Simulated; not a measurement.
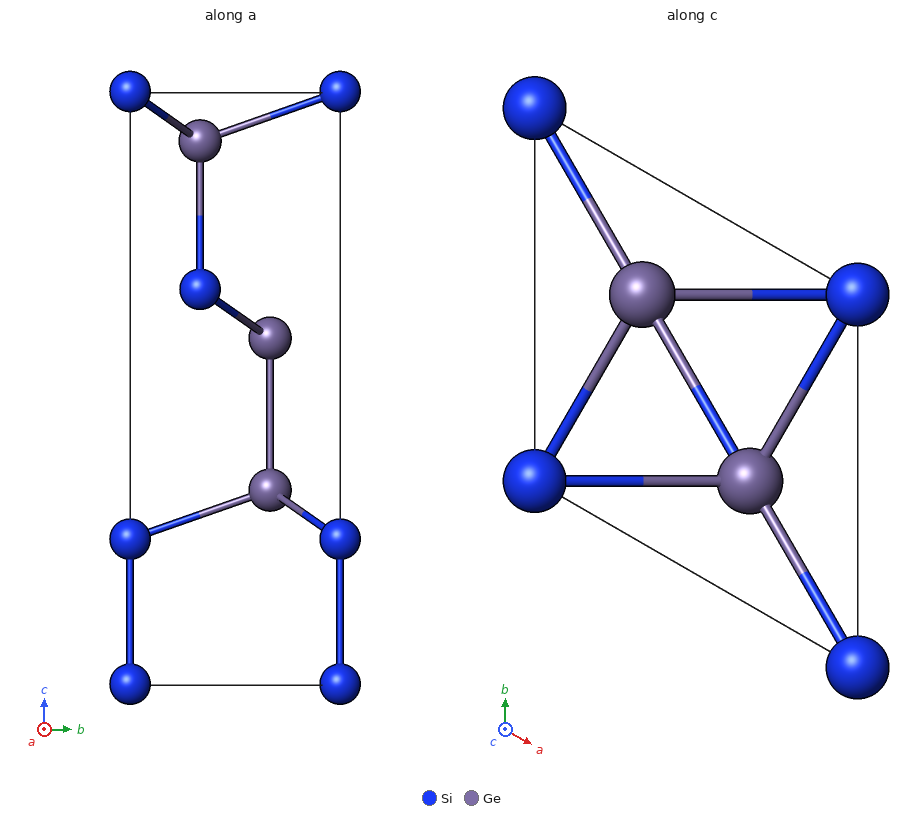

Ball-and-stick model, viewed along the a axis and along the c axis. Lines trace the edges of the conventional unit cell.

SiGe, space group P3m1 (No. 156), a = 3.93 Å, b = 3.93 Å, c = 9.59 Å, α = 90.00°, β = 90.00°, γ = 120.00°.

Theory: difference of finished runs, DFT, PBE, plane waves, PAW. Numerical settings: an energy cutoff of 420 eV.

What does the calculation say: metal or gapped?

Answer. A semiconductor at this level, with a gap of 0.61 eV.

Origin of the cell: a structure type filled with these elements by a generator (whether the compound takes this form wasn't checked). Earlier steps of the study, as a rule a relaxation of our own, may have changed the cell and positions, so they can lie some per cent off the listed ones. It went into a calculation with the program.
